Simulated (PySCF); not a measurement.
# Ways to converge the SCF of AsF⁺, part 2 of 2

PySCF 2.14.0; each run moves one setting of the base script, with the edits that it forces.

### 4 DIIS space 2

Variant 2 changes DIIS space: default → 2.

Input file input.py:

```python
from pyscf import gto, scf
from pyscf.geomopt.geometric_solver import optimize

mol = gto.M(
    atom='As 0 0 0; F 0 0 1.89',
    basis='pcseg-1',
    charge=1,
    spin=1,
    verbose=4,
)
mf = scf.UHF(mol)
mf.diis_space = 2
mf.kernel()
mol_eq = optimize(mf, maxsteps=30)
print('optimised geometry (angstrom)')
print(mol_eq.tostring('raw'))
print('orbital energies (hartree):', [e[max(0, n-3):n+3].round(4) for e, n in zip(mf.mo_energy, mol.nelec)])
```

Launch:

```console
OMP_NUM_THREADS=1 python input.py
```

Output:

```text
[... 20 set-up lines left out, the same as in an earlier log ...]
******** <class 'pyscf.scf.uhf.UHF'> ********
method = UHF
[... 5 set-up lines left out, the same as in an earlier log ...]
diis_space = 2
[... 7 set-up lines left out, the same as in an earlier log ...]
Set gradient conv threshold to 3.16228e-05
init E= -2332.10589245167

[... the frontier-level lines of each cycle are left out ...]

cycle= 1 E= -2332.84717160445  delta_E= -0.741  |g|= 0.393  |ddm|= 1.13
cycle= 2 E= -2332.89578240383  delta_E= -0.0486  |g|= 0.364  |ddm|= 0.762
cycle= 3 E= -2332.94226557627  delta_E= -0.0465  |g|= 0.0418  |ddm|= 0.216
cycle= 4 E= -2332.94375910044  delta_E= -0.00149  |g|= 0.0141  |ddm|= 0.0592
cycle= 5 E= -2332.944089597  delta_E= -0.00033  |g|= 0.00791  |ddm|= 0.03
cycle= 6 E= -2332.94417724224  delta_E= -8.76e-05  |g|= 0.00588  |ddm|= 0.0159
cycle= 7 E= -2332.94419675085  delta_E= -1.95e-05  |g|= 0.00302  |ddm|= 0.00439
cycle= 8 E= -2332.94421064514  delta_E= -1.39e-05  |g|= 0.00183  |ddm|= 0.00472
cycle= 9 E= -2332.94421750654  delta_E= -6.86e-06  |g|= 0.00119  |ddm|= 0.0039
cycle= 10 E= -2332.94421922104  delta_E= -1.71e-06  |g|= 0.000914  |ddm|= 0.0018
[... 7 lines of further cycles left out ...]
cycle= 18 E= -2332.94422069893  delta_E= -1.37e-08  |g|= 9.18e-05  |ddm|= 0.000117
cycle= 19 E= -2332.94422071018  delta_E= -1.13e-08  |g|= 7.62e-05  |ddm|= 9.98e-05
cycle= 20 E= -2332.94422072291  delta_E= -1.27e-08  |g|= 6.62e-05  |ddm|= 0.000132
cycle= 21 E= -2332.94422073642  delta_E= -1.35e-08  |g|= 5.55e-05  |ddm|= 0.000174
cycle= 22 E= -2332.94422074017  delta_E= -3.75e-09  |g|= 4.86e-05  |ddm|= 6.06e-05
cycle= 23 E= -2332.94422074351  delta_E= -3.34e-09  |g|= 4.09e-05  |ddm|= 5.6e-05
cycle= 24 E= -2332.94422074734  delta_E= -3.83e-09  |g|= 3.56e-05  |ddm|= 7.46e-05
cycle= 25 E= -2332.94422075139  delta_E= -4.05e-09  |g|= 2.99e-05  |ddm|= 9.78e-05
cycle= 26 E= -2332.94422075245  delta_E= -1.07e-09  |g|= 2.62e-05  |ddm|= 3.2e-05
cycle= 27 E= -2332.94422075343  delta_E= -9.77e-10  |g|= 2.21e-05  |ddm|= 3.07e-05
Extra cycle  E= -2332.9442207544  delta_E= -9.69e-10  |g|= 1.93e-05  |ddm|= 3.42e-05
converged SCF energy = -2332.9442207544  <S^2> = 0.76083618  2S+1 = 2.010807
Create scanner for <class 'pyscf.grad.uhf.Gradients'>
Create scanner for <class 'pyscf.scf.uhf.UHF'>
input.py

Current date and time:

#|     Arguments passed to driver run_optimizer():      |#
logIni                    <dir>
maxiter                   30
----------------------------------------------------------
Custom engine selected.
Bonds will be generated from interatomic distances less than 1.20 times sum of covalent radii
6 internal coordinates being used (instead of 6 Cartesians)
Internal coordinate system (atoms numbered from 1):
Distance 1-2
Translation-X 1-2
Translation-Y 1-2
Translation-Z 1-2
Rotation-A 1-2
Rotation-B 1-2
Rotation-C 1-2
> ===== Optimization Info: ====
> Job type: Energy minimization
> Maximum number of optimization cycles: 30
> Initial / maximum trust radius (Angstrom): 0.100 / 0.300
> Convergence Criteria:
> Will converge when all 5 criteria are reached:
>  |Delta-E| < 1.00e-06
>  RMS-Grad  < 3.00e-04
>  Max-Grad  < 4.50e-04
>  RMS-Disp  < 1.20e-03
>  Max-Disp  < 1.80e-03
> === End Optimization Info ===

Geometry optimization cycle 1
Cartesian coordinates (Angstrom)
 Atom        New coordinates             dX        dY        dZ
  As   0.000000   0.000000   0.000000    0.000000  0.000000  0.000000
   F   0.000000   0.000000   1.890000    0.000000  0.000000  0.000000

WARN: Mole.unit (angstrom) is changed to Bohr

New geometry
   1 As     0.000000000000   0.000000000000   0.000000000000 AA    0.000000000000   0.000000000000   0.000000000000 Bohr
   2 F      0.000000000000   0.000000000000   1.890000000000 AA    0.000000000000   0.000000000000   3.571582375428 Bohr

******** <class 'pyscf.scf.hf.UHF_Scanner'> ********
method = UHF_Scanner
initial guess = minao
damping factor = 0
level_shift factor = 0
DIIS = <class 'pyscf.scf.diis.CDIIS'>
diis_start_cycle = 1
diis_space = 2
diis_damp = 0
SCF conv_tol = 1e-09
SCF conv_tol_grad = None
SCF max_cycles = 50
direct_scf = True
direct_scf_tol = 1e-13
number electrons alpha = 21  beta = 20
Set gradient conv threshold to 3.16228e-05
init E= -2332.9442207544
cycle= 1 E= -2332.94422075513  delta_E= -7.34e-10  |g|= 1.69e-05  |ddm|= 2.99e-05
Extra cycle  E= -2332.9442207557  delta_E= -5.68e-10  |g|= 1.48e-05  |ddm|= 2.62e-05
converged SCF energy = -2332.9442207557  <S^2> = 0.7608368  2S+1 = 2.0108076

******** <class 'pyscf.grad.rhf.Gradients_Scanner'> for <class 'pyscf.scf.hf.UHF_Scanner'> ********
unit = Eh/Bohr
--------------- UHF_Scanner gradients ---------------
         x                y                z
0 As     0.0000000000    -0.0000000000    -0.0958561228
1 F    -0.0000000000     0.0000000000     0.0958561228
----------------------------------------------
cycle 1: E = -2332.94422076  dE = -2332.94  norm(grad) = 0.135561
Step    0 : Gradient = 9.586e-02/9.586e-02 (rms/max) Energy = -2332.9442207557
Hessian Eigenvalues: 5.00000e-02 5.00000e-02 5.00000e-02 ... 5.00000e-02 5.00000e-02 2.01397e-01

Geometry optimization cycle 2
Cartesian coordinates (Angstrom)
 Atom        New coordinates             dX        dY        dZ
  As  -0.000000   0.000000   0.100000   -0.000000  0.000000  0.100000
   F   0.000000  -0.000000   1.790000    0.000000 -0.000000 -0.100000
New geometry
   1 As    -0.000000000000   0.000000000000   0.100000000003 AA   -0.000000000000   0.000000000000   0.188972612463 Bohr
   2 F      0.000000000000  -0.000000000000   1.789999999997 AA    0.000000000000  -0.000000000000   3.382609762965 Bohr

******** <class 'pyscf.scf.hf.UHF_Scanner'> ********
method = UHF_Scanner
initial guess = minao
damping factor = 0
level_shift factor = 0
DIIS = <class 'pyscf.scf.diis.CDIIS'>
diis_start_cycle = 1
diis_space = 2
diis_damp = 0
SCF conv_tol = 1e-09
SCF conv_tol_grad = None
SCF max_cycles = 50
direct_scf = True
direct_scf_tol = 1e-13
number electrons alpha = 21  beta = 20
Set gradient conv threshold to 3.16228e-05
init E= -2333.10596394547
cycle= 1 E= -2332.96508349242  delta_E= 0.141  |g|= 0.0476  |ddm|= 0.167
cycle= 2 E= -2332.96615359235  delta_E= -0.00107  |g|= 0.0304  |ddm|= 0.0518
cycle= 3 E= -2332.96649040667  delta_E= -0.000337  |g|= 0.00795  |ddm|= 0.0187
cycle= 4 E= -2332.96655814544  delta_E= -6.77e-05  |g|= 0.00395  |ddm|= 0.00928
cycle= 5 E= -2332.9665819845  delta_E= -2.38e-05  |g|= 0.00252  |ddm|= 0.00606
cycle= 6 E= -2332.96658852836  delta_E= -6.54e-06  |g|= 0.00171  |ddm|= 0.00322
cycle= 7 E= -2332.96659076971  delta_E= -2.24e-06  |g|= 0.00105  |ddm|= 0.00144
cycle= 8 E= -2332.96659208246  delta_E= -1.31e-06  |g|= 0.000691  |ddm|= 0.00123
cycle= 9 E= -2332.96659288157  delta_E= -7.99e-07  |g|= 0.000491  |ddm|= 0.00116
cycle= 10 E= -2332.96659314586  delta_E= -2.64e-07  |g|= 0.000361  |ddm|= 0.000625
cycle= 11 E= -2332.96659325724  delta_E= -1.11e-07  |g|= 0.00025  |ddm|= 0.000321
cycle= 12 E= -2332.96659333812  delta_E= -8.09e-08  |g|= 0.000183  |ddm|= 0.000309
cycle= 13 E= -2332.96659339824  delta_E= -6.01e-08  |g|= 0.000134  |ddm|= 0.000332
cycle= 14 E= -2332.96659341876  delta_E= -2.05e-08  |g|= 0.000101  |ddm|= 0.000172
cycle= 15 E= -2332.96659342787  delta_E= -9.1e-09  |g|= 7.19e-05  |ddm|= 9.25e-05
cycle= 16 E= -2332.96659343488  delta_E= -7.02e-09  |g|= 5.37e-05  |ddm|= 9.23e-05
cycle= 17 E= -2332.96659344021  delta_E= -5.33e-09  |g|= 3.94e-05  |ddm|= 0.000101
cycle= 18 E= -2332.96659344194  delta_E= -1.73e-09  |g|= 3e-05  |ddm|= 4.9e-05
cycle= 19 E= -2332.96659344276  delta_E= -8.2e-10  |g|= 2.13e-05  |ddm|= 2.8e-05
Extra cycle  E= -2332.96659344341  delta_E= -6.48e-10  |g|= 1.6e-05  |ddm|= 2.86e-05
converged SCF energy = -2332.96659344341  <S^2> = 0.76149287  2S+1 = 2.01146

******** <class 'pyscf.grad.rhf.Gradients_Scanner'> for <class 'pyscf.scf.hf.UHF_Scanner'> ********
unit = Eh/Bohr
--------------- UHF_Scanner gradients ---------------
         x                y                z
0 As    -0.0000000000    -0.0000000000    -0.0059352136
1 F     0.0000000000     0.0000000000     0.0059352136
----------------------------------------------
cycle 2: E = -2332.96659344  dE = -0.0223727  norm(grad) = 0.00839366
Step    1 : Displace = 1.000e-01/1.000e-01 (rms/max) Trust = 1.000e-01 (=) Grad = 5.935e-03/5.935e-03 (rms/max) E (change) = -2332.9665934434 (-2.237e-02) Quality = 1.024
Hessian Eigenvalues: 5.00000e-02 5.00000e-02 5.00000e-02 ... 5.00000e-02 5.00000e-02 2.37920e-01

Geometry optimization cycle 3
Cartesian coordinates (Angstrom)
 Atom        New coordinates             dX        dY        dZ
  As   0.000000   0.000000   0.106600    0.000000  0.000000  0.006600
   F  -0.000000  -0.000000   1.783400   -0.000000 -0.000000 -0.006600
New geometry
   1 As     0.000000000000   0.000000000000   0.106600482198 AA    0.000000000000   0.000000000000   0.201445716101 Bohr
   2 F     -0.000000000000  -0.000000000000   1.783399517801 AA   -0.000000000000  -0.000000000000   3.370136659325 Bohr

******** <class 'pyscf.scf.hf.UHF_Scanner'> ********
method = UHF_Scanner
initial guess = minao
damping factor = 0
level_shift factor = 0
DIIS = <class 'pyscf.scf.diis.CDIIS'>
diis_start_cycle = 1
diis_space = 2
diis_damp = 0
SCF conv_tol = 1e-09
SCF conv_tol_grad = None
SCF max_cycles = 50
direct_scf = True
direct_scf_tol = 1e-13
number electrons alpha = 21  beta = 20
Set gradient conv threshold to 3.16228e-05
init E= -2332.97469245317
cycle= 1 E= -2332.96661139065  delta_E= 0.00808  |g|= 0.00287  |ddm|= 0.012
cycle= 2 E= -2332.96661565757  delta_E= -4.27e-06  |g|= 0.00176  |ddm|= 0.00325
cycle= 3 E= -2332.96661680989  delta_E= -1.15e-06  |g|= 0.00052  |ddm|= 0.00113
cycle= 4 E= -2332.96661706341  delta_E= -2.54e-07  |g|= 0.000239  |ddm|= 0.000555
cycle= 5 E= -2332.96661714322  delta_E= -7.98e-08  |g|= 0.000147  |ddm|= 0.000335
cycle= 6 E= -2332.96661716505  delta_E= -2.18e-08  |g|= 9.55e-05  |ddm|= 0.000186
cycle= 7 E= -2332.96661717169  delta_E= -6.64e-09  |g|= 5.6e-05  |ddm|= 7.87e-05
cycle= 8 E= -2332.96661717505  delta_E= -3.36e-09  |g|= 3.35e-05  |ddm|= 6.14e-05
cycle= 9 E= -2332.96661717674  delta_E= -1.7e-09  |g|= 2.29e-05  |ddm|= 5.06e-05
cycle= 10 E= -2332.96661717727  delta_E= -5.22e-10  |g|= 1.61e-05  |ddm|= 2.76e-05
Extra cycle  E= -2332.96661717751  delta_E= -2.42e-10  |g|= 1.21e-05  |ddm|= 1.81e-05
converged SCF energy = -2332.96661717751  <S^2> = 0.76154237  2S+1 = 2.0115093

******** <class 'pyscf.grad.rhf.Gradients_Scanner'> for <class 'pyscf.scf.hf.UHF_Scanner'> ********
unit = Eh/Bohr
--------------- UHF_Scanner gradients ---------------
         x                y                z
0 As    -0.0000000000    -0.0000000000     0.0041482518
1 F     0.0000000000     0.0000000000    -0.0041482518
----------------------------------------------
cycle 3: E = -2332.96661718  dE = -2.37341e-05  norm(grad) = 0.00586651
Step    2 : Displace = 6.600e-03/6.600e-03 (rms/max) Trust = 1.414e-01 (+) Grad = 4.148e-03/4.148e-03 (rms/max) E (change) = -2332.9666171775 (-2.373e-05) Quality = 0.321
Hessian Eigenvalues: 5.00000e-02 5.00000e-02 5.00000e-02 ... 5.00000e-02 5.00000e-02 4.04208e-01

Geometry optimization cycle 4
Cartesian coordinates (Angstrom)
 Atom        New coordinates             dX        dY        dZ
  As   0.000000   0.000000   0.103885    0.000000  0.000000 -0.002715
   F  -0.000000  -0.000000   1.786115   -0.000000 -0.000000  0.002715
New geometry
   1 As     0.000000000000   0.000000000000   0.103885100016 AA    0.000000000000   0.000000000000   0.196314387453 Bohr
   2 F     -0.000000000000  -0.000000000000   1.786114899983 AA   -0.000000000000  -0.000000000000   3.375267987973 Bohr

******** <class 'pyscf.scf.hf.UHF_Scanner'> ********
method = UHF_Scanner
initial guess = minao
damping factor = 0
level_shift factor = 0
DIIS = <class 'pyscf.scf.diis.CDIIS'>
diis_start_cycle = 1
diis_space = 2
diis_damp = 0
SCF conv_tol = 1e-09
SCF conv_tol_grad = None
SCF max_cycles = 50
direct_scf = True
direct_scf_tol = 1e-13
number electrons alpha = 21  beta = 20
Set gradient conv threshold to 3.16228e-05
init E= -2332.96342080966
cycle= 1 E= -2332.96663696119  delta_E= -0.00322  |g|= 0.00117  |ddm|= 0.00497
cycle= 2 E= -2332.96663767463  delta_E= -7.13e-07  |g|= 0.000723  |ddm|= 0.00134
cycle= 3 E= -2332.96663786794  delta_E= -1.93e-07  |g|= 0.000212  |ddm|= 0.000461
cycle= 4 E= -2332.96663791008  delta_E= -4.21e-08  |g|= 9.68e-05  |ddm|= 0.000227
cycle= 5 E= -2332.96663792316  delta_E= -1.31e-08  |g|= 5.92e-05  |ddm|= 0.000136
cycle= 6 E= -2332.96663792667  delta_E= -3.51e-09  |g|= 3.82e-05  |ddm|= 7.5e-05
cycle= 7 E= -2332.96663792774  delta_E= -1.07e-09  |g|= 2.2e-05  |ddm|= 3.16e-05
cycle= 8 E= -2332.96663792826  delta_E= -5.17e-10  |g|= 1.28e-05  |ddm|= 2.43e-05
Extra cycle  E= -2332.96663792848  delta_E= -2.2e-10  |g|= 8.36e-06  |ddm|= 1.62e-05
converged SCF energy = -2332.96663792848  <S^2> = 0.76152593  2S+1 = 2.0114929

******** <class 'pyscf.grad.rhf.Gradients_Scanner'> for <class 'pyscf.scf.hf.UHF_Scanner'> ********
unit = Eh/Bohr
--------------- UHF_Scanner gradients ---------------
         x                y                z
0 As     0.0000000000    -0.0000000000    -0.0000855169
1 F    -0.0000000000     0.0000000000     0.0000855169
----------------------------------------------
cycle 4: E = -2332.96663793  dE = -2.0751e-05  norm(grad) = 0.000120939
Step    3 : Displace = 2.715e-03/2.715e-03 (rms/max) Trust = 1.414e-01 (=) Grad = 8.552e-05/8.552e-05 (rms/max) E (change) = -2332.9666379285 (-2.075e-05) Quality = 0.975
Hessian Eigenvalues: 5.00000e-02 5.00000e-02 5.00000e-02 ... 5.00000e-02 5.00000e-02 4.12541e-01

Geometry optimization cycle 5
Cartesian coordinates (Angstrom)
 Atom        New coordinates             dX        dY        dZ
  As  -0.000000   0.000000   0.103940   -0.000000  0.000000  0.000055
   F   0.000000  -0.000000   1.786060    0.000000 -0.000000 -0.000055
New geometry
   1 As    -0.000000000000   0.000000000000   0.103939947359 AA   -0.000000000000   0.000000000000   0.196418033910 Bohr
   2 F      0.000000000000  -0.000000000000   1.786060052640 AA    0.000000000000  -0.000000000000   3.375164341515 Bohr

******** <class 'pyscf.scf.hf.UHF_Scanner'> ********
method = UHF_Scanner
initial guess = minao
damping factor = 0
level_shift factor = 0
DIIS = <class 'pyscf.scf.diis.CDIIS'>
diis_start_cycle = 1
diis_space = 2
diis_damp = 0
SCF conv_tol = 1e-09
SCF conv_tol_grad = None
SCF max_cycles = 50
direct_scf = True
direct_scf_tol = 1e-13
number electrons alpha = 21  beta = 20
Set gradient conv threshold to 3.16228e-05
init E= -2332.96670355743
cycle= 1 E= -2332.96663793691  delta_E= 6.56e-05  |g|= 2.43e-05  |ddm|= 0.000101
cycle= 2 E= -2332.96663793716  delta_E= -2.55e-10  |g|= 1.59e-05  |ddm|= 2.72e-05
Extra cycle  E= -2332.96663793721  delta_E= -5e-11  |g|= 1.2e-05  |ddm|= 1.52e-05
converged SCF energy = -2332.96663793721  <S^2> = 0.76152555  2S+1 = 2.0114925

******** <class 'pyscf.grad.rhf.Gradients_Scanner'> for <class 'pyscf.scf.hf.UHF_Scanner'> ********
unit = Eh/Bohr
--------------- UHF_Scanner gradients ---------------
         x                y                z
0 As     0.0000000000     0.0000000000     0.0000002672
1 F    -0.0000000000    -0.0000000000    -0.0000002672
----------------------------------------------
cycle 5: E = -2332.96663794  dE = -8.73752e-09  norm(grad) = 3.77856e-07
Step    4 : Displace = 5.485e-05/5.485e-05 (rms/max) Trust = 2.000e-01 (+) Grad = 2.672e-07/2.672e-07 (rms/max) E (change) = -2332.9666379372 (-8.738e-09) Quality = 0.986
Hessian Eigenvalues: 5.00000e-02 5.00000e-02 5.00000e-02 ... 5.00000e-02 5.00000e-02 4.12541e-01
Converged! =D

    #| If this code has benefited your research, please support us by citing: |#
    #| Wang, L.-P.; Song, C.C. (2016) "Geometry optimization made simple with |#
    #| translation and rotation coordinates", J. Chem, Phys. 144, 214108.     |#
    #|                                     |#
optimised geometry (angstrom)
As         -0.00000000        0.00000000        0.10393995
F           0.00000000       -0.00000000        1.78606005
orbital energies (hartree): [array([-0.8718, -0.8443, -0.6906, -0.3425, -0.2135,  0.0865]), array([-0.8744, -0.8707, -0.8292, -0.3245, -0.271 , -0.1946])]
```

Wall time 12 s (1 thread of Intel Xeon Platinum 8375C at 2.90GHz, shared host).

This run: at the starting geometry E(SCF) = -2332.944221 Eh (no change), 27 cycles, ⟨S²⟩ = 0.761, optimised bond 1.682 Å in 5 steps; the optimisation lowers the energy by 0.610 eV.

Step by step:

```
step  energy from step 1 (hartree)
   1                      0.000000
   2                     -0.022373
   3                     -0.022396
   4                     -0.022417
   5                     -0.022417
```

The bond:

```
  bond  before (Å)  after (Å)  change (Å)
As1–F2       1.890      1.682      -0.208
```

### 5 Smearing width 0.01 hartree

Variant 3 changes smearing width: none → 0.01 hartree; step after the SCF: optimize → none.

Input file input.py:

```python
from pyscf import gto, scf

mol = gto.M(
    atom='As 0 0 0; F 0 0 1.89',
    basis='pcseg-1',
    charge=1,
    spin=1,
    verbose=4,
)
mf = scf.UHF(mol)
mf = scf.addons.smearing_(mf, sigma=0.01, method='fermi')
mf.kernel()
mf.dip_moment()
print('orbital energies (hartree):', [e[max(0, n-3):n+3].round(4) for e, n in zip(mf.mo_energy, mol.nelec)])
```

Launch:

```console
OMP_NUM_THREADS=1 python input.py
```

Output:

```text
[... 20 set-up lines left out, the same as in an earlier log ...]
******** <class 'pyscf.scf.smearing.SmearingUHF'> ********
method = SmearingUHF
[... 14 set-up lines left out, the same as in an earlier log ...]
init E= -2332.10589245167
    sigma = 0.01  Optimized mu = -0.16177534577  entropy = 2.24938244518
    Total E(T) = -2332.72122704872  Free energy = -2332.74372087317  E0 = -2332.73247396094
cycle= 1 E= -2332.72122704872  delta_E= -0.615  |g|= 0.584  |ddm|= 0.885
    sigma = 0.01  Optimized mu = -0.474588423295  entropy = 2.24934058627
    Total E(T) = -2332.73776565719  Free energy = -2332.76025906305  E0 = -2332.74901236012
cycle= 2 E= -2332.73776565719  delta_E= -0.0165  |g|= 0.569  |ddm|= 0.724
    sigma = 0.01  Optimized mu = -0.442394660208  entropy = 2.24934063437
    Total E(T) = -2332.80174158295  Free energy = -2332.8242349893  E0 = -2332.81298828613
cycle= 3 E= -2332.80174158295  delta_E= -0.064  |g|= 0.0489  |ddm|= 0.243
    sigma = 0.01  Optimized mu = -0.4231853659  entropy = 2.24934061349
    Total E(T) = -2332.80285299942  Free energy = -2332.82534640555  E0 = -2332.81409970249
cycle= 4 E= -2332.80285299942  delta_E= -0.00111  |g|= 0.0141  |ddm|= 0.0463
    sigma = 0.01  Optimized mu = -0.422662263363  entropy = 2.24934060981
    Total E(T) = -2332.8031678958  Free energy = -2332.82566130189  E0 = -2332.81441459885
cycle= 5 E= -2332.8031678958  delta_E= -0.000315  |g|= 0.00559  |ddm|= 0.028
    sigma = 0.01  Optimized mu = -0.422586689184  entropy = 2.24934060879
    Total E(T) = -2332.80324645003  Free energy = -2332.82573985611  E0 = -2332.81449315307
cycle= 6 E= -2332.80324645003  delta_E= -7.86e-05  |g|= 0.00134  |ddm|= 0.018
    sigma = 0.01  Optimized mu = -0.422383161338  entropy = 2.2493406087
    Total E(T) = -2332.80324868129  Free energy = -2332.82574208738  E0 = -2332.81449538433
cycle= 7 E= -2332.80324868129  delta_E= -2.23e-06  |g|= 0.000269  |ddm|= 0.0035
    sigma = 0.01  Optimized mu = -0.422347252145  entropy = 2.24934060879
    Total E(T) = -2332.80324870106  Free energy = -2332.82574210715  E0 = -2332.81449540411
cycle= 8 E= -2332.80324870106  delta_E= -1.98e-08  |g|= 2.05e-05  |ddm|= 0.000232
    sigma = 0.01  Optimized mu = -0.422344575483  entropy = 2.24934060879
    Total E(T) = -2332.80324870134  Free energy = -2332.82574210742  E0 = -2332.81449540438
cycle= 9 E= -2332.80324870134  delta_E= -2.72e-10  |g|= 4.21e-06  |ddm|= 3.64e-05
    sigma = 0.01  Optimized mu = -0.422345206133  entropy = 2.24934060879
    Total E(T) = -2332.80324870134  Free energy = -2332.82574210743  E0 = -2332.81449540438
Extra cycle  E= -2332.80324870134  delta_E= -4.55e-12  |g|= 1.78e-06  |ddm|= 3.13e-06
converged SCF energy = -2332.80324870134  <S^2> = -1.7763568e-14  2S+1 = 1

WARN: System has nonzero charge 1; the dipole moment is origin-dependent.
Location of origin: [0. 0. 0.]

Dipole moment(X, Y, Z, Debye):  0.00000,  0.00000, -2.33965
orbital energies (hartree): [array([-0.8857, -0.8467, -0.4114, -0.4114, -0.2119,  0.0897]), array([-0.8857, -0.8857, -0.8467, -0.4114, -0.4114, -0.2119])]
```

Run time: 1.6 s. Hardware: 1 thread of Intel Xeon Platinum 8375C at 2.90GHz, shared host.

Outcome: E(SCF) = -2332.803249 Eh, 9 cycles, ⟨S²⟩ = 0.000.

Smearing with one chemical potential does not keep the typed spin. The bond length is a typed value, not an optimised one. The dipole of an ion depends on the origin. The energy is that at the smeared occupations, without the entropy term. Smearing with one chemical potential need not keep the typed spin, and ⟨S²⟩ has no meaning at fractional occupations. Both spins end with the same levels: the smearing has lost the typed open shell.

### 6 Comparison

The summary covers parts 1 to 2.

```csv
run,E(SCF) (hartree),from base (eV),cycles,"gap, α spin (eV)",after the SCF
base,-2332.944221,0,13,9.47,"bond 1.682 Å, -0.610 eV"
second-order solver on,-2332.944221,0.0000,4 macro,9.47,"bond 1.682 Å, -0.610 eV"
DIIS space 2,-2332.944221,0.0000,27,9.47,"bond 1.682 Å, -0.610 eV"
smearing width 0.01 hartree,-2332.803249,not comparable,9,n/a,n/a
```

SCF columns refer to the geometry typed in the script.

Wall time on 1 thread of Intel Xeon Platinum 8375C at 2.90GHz, shared host, start-up included: base 14 s; second-order solver on 11 s; DIIS space 2 12 s; smearing width 0.01 hartree 1.6 s.

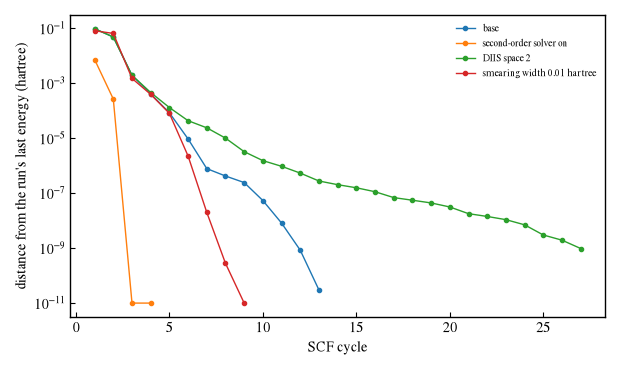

How each run approaches its own final energy.

What this shows: With second-order solver on or DIIS space 2 the SCF ends at the base energy. The base needs 13 cycles and the run with DIIS space 2 needs 27.
